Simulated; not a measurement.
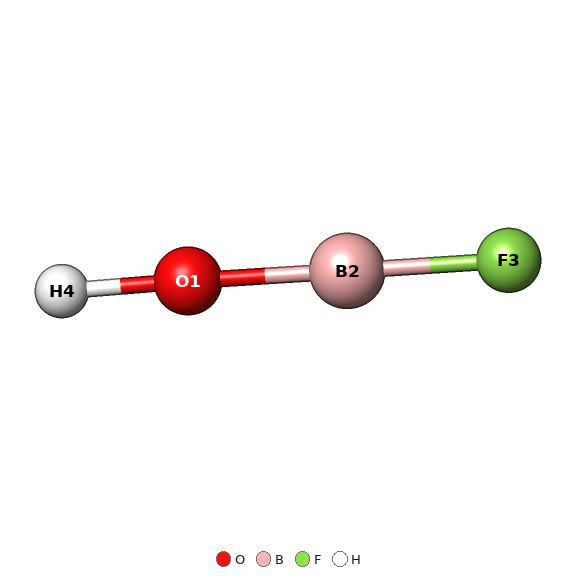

Atoms carry their numbers in the input. Charge +1, singlet. The geometry was computed by an optimisation with PBE-D4/def2-SVP. No frequency run is at hand to confirm it as a minimum.

Q: How are the neighbours of atom 2 arranged?

A: B2 has 2 neighbours (O1 at 1.23, F3 at 1.25 Å); the arrangement is linear.

Q: How are the neighbours of atom 1 arranged?

A: O1 has 2 neighbours (B2 at 1.23, H4 at 0.98 Å); the arrangement is linear.

Timing: the run behind this (4 atoms in its input) took 2.2 s of wall time on 2 threads of Intel Xeon 6975P-C. The host was shared, and the program was a development build.
